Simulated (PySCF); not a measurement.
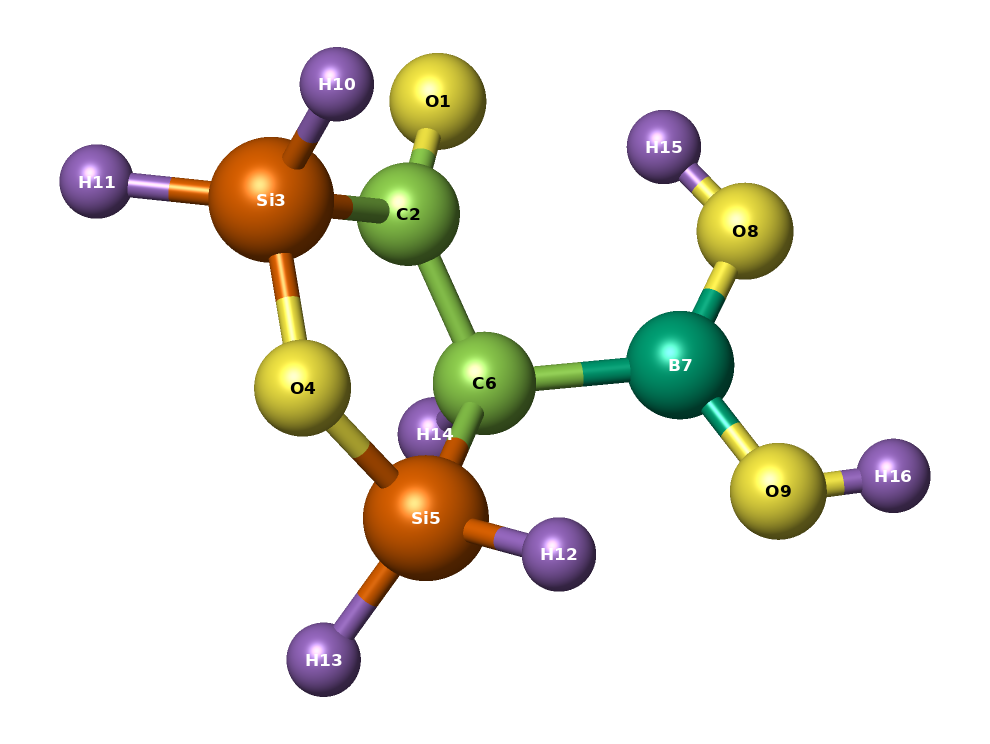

Every bond is drawn as one stick. The computed structure is the end point of a GFN2-xTB optimisation. No frequency run is at hand to confirm it as a minimum. Method: PBE0/pcSseg-1 (PySCF 2.14.0).

List the Mayer bond orders of O1–C2, C2–Si3, C2–C6, Si3–O4, O4–Si5, Si5–C6, C6–B7, B7–O8, B7–O9 (bonds between heavy atoms, one of each equivalent set).

```json
{"bond": "O1–C2", "Mayer order": "1.86", "length (Å)": "1.220"}
{"bond": "C2–Si3", "Mayer order": "0.82", "length (Å)": "1.927"}
{"bond": "C2–C6", "Mayer order": "0.96", "length (Å)": "1.509"}
{"bond": "Si3–O4", "Mayer order": "0.96", "length (Å)": "1.632"}
{"bond": "O4–Si5", "Mayer order": "0.90", "length (Å)": "1.650"}
{"bond": "Si5–C6", "Mayer order": "0.86", "length (Å)": "1.900"}
{"bond": "C6–B7", "Mayer order": "0.83", "length (Å)": "1.613"}
{"bond": "B7–O8", "Mayer order": "1.30", "length (Å)": "1.346"}
{"bond": "B7–O9", "Mayer order": "1.24", "length (Å)": "1.351"}
```

The geometry is semi-empirical. Around B, Si such bond lengths and angles can be off by a tenth of an ångström or more and by several degrees, and values that hang on the shape move with them.

Cost: the PBE0/pcSseg-1 NMR shielding run behind this (16 atoms in its input) needed 44 s of wall time on one thread of Arm Neoverse V2, with a peak memory of 0.91 GiB. The host was shared with other jobs.
